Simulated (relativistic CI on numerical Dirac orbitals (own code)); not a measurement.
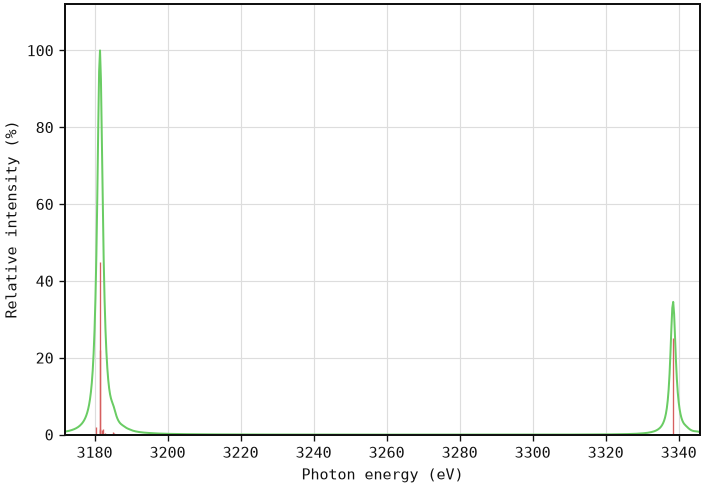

L₂,₃ X-ray absorption of Pd⁴⁺ (palladium, Z = 46), [Kr] 4d⁶, in a field of D3d symmetry with 10Dq = 32,350, Dσ = 510, Dτ = 180 cm⁻¹. Sticks are the strongest transitions, on a scale of their own. Multiplet model: relativistic Dirac–Coulomb–Breit theory, one configuration a step, Slater integrals scaled by 1, 80 K, Voigt broadening (Lorentzian 1.6 eV, Gaussian 0.5 eV full widths), computed with a radial Dirac CI code.

Q: Give the peaks, the centroid and the ground-state spin.

A: The main maxima lie at 3181.5 eV (100) and 3338.5 eV (35), heights in % of the largest; the centroid is at 3220.7 eV. The lower edge holds 0.75 of the intensity (branching ratio, edges parted at 3267 eV), and the core spin-orbit splitting of the orbitals is 162 eV. The ground state has S = 0.06.

Known limits: free-ion energies, so absolute edge positions are off by a few eV from solids.
